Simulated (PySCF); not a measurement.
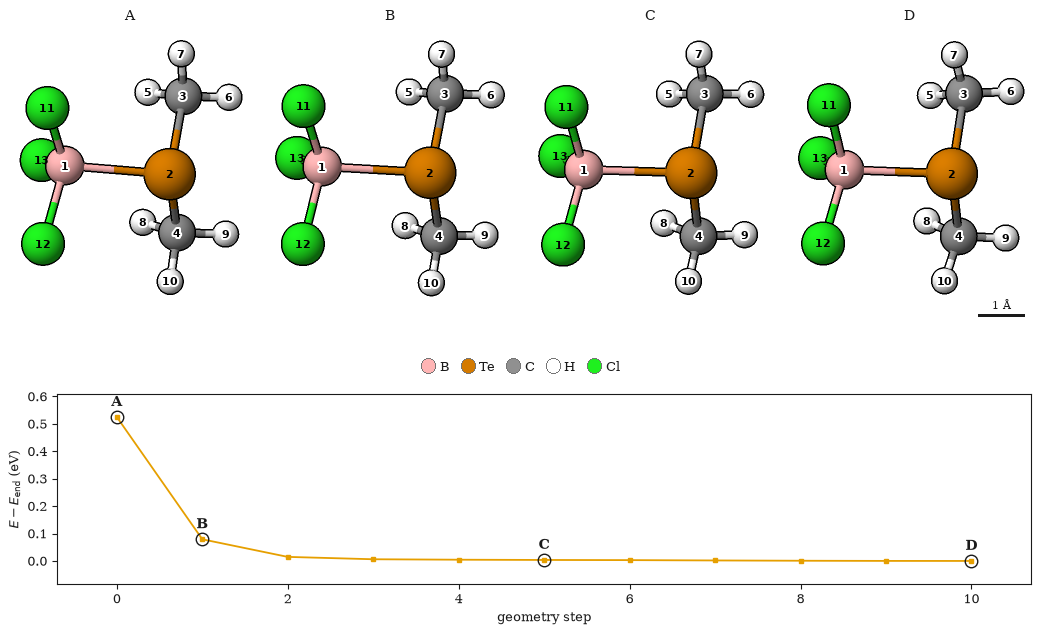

Frames of a relaxation of C₂H₆BCl₃Te, marked on the history of the run. The picture is a ball-and-stick view, seen from a free direction.

The start comes from GFN2-xTB. Its atoms were then displaced at random by about 0.03 Å.

Level of theory: PBE0-D3(BJ)/def2-SVP geometry optimisation, gas phase in PySCF 2.14.0, density-fitted response routines. 

Question: Describe the path.

Answer: H7 moves most after the best rigid fit: 0.15 Å. By element the largest moves are H 0.15 Å, C 0.12 Å, B 0.09 Å, Cl 0.07 Å, Te 0.05 Å. Near-neighbour distances that change, for instance: B1–Cl11 1.719 → 1.821 Å, Te2–C4 2.034 → 2.134 Å, B1–Cl12 1.898 → 1.820 Å, C3–H7 1.173 → 1.098 Å. Among the angles between lasting bonds that change: H9–C4–H10 101.7° → 110.8°, Te2–C4–H10 113.4° → 106.6°, Cl11–B1–Cl13 120.2° → 113.7°. The energy falls by 0.525 eV in 10 geometry steps. The run took 2.5 min on 1 thread of Arm Neoverse V1 (shared host). From step 0 to 1: Cl13 moves most (0.12 Å), energy −0.446 eV. From step 1 to 5: H10 moves most (0.09 Å), energy −0.075 eV. From step 5 to 10: H atoms move most (0.10 Å), energy −0.004 eV.

```
step  E − E(0), eV
   0        0.0000
   1       -0.4459
   2       -0.5101
   3       -0.5187
   4       -0.5204
   5       -0.5213
   6       -0.5219
   7       -0.5231
   8       -0.5241
   9       -0.5248
  10       -0.5249
```
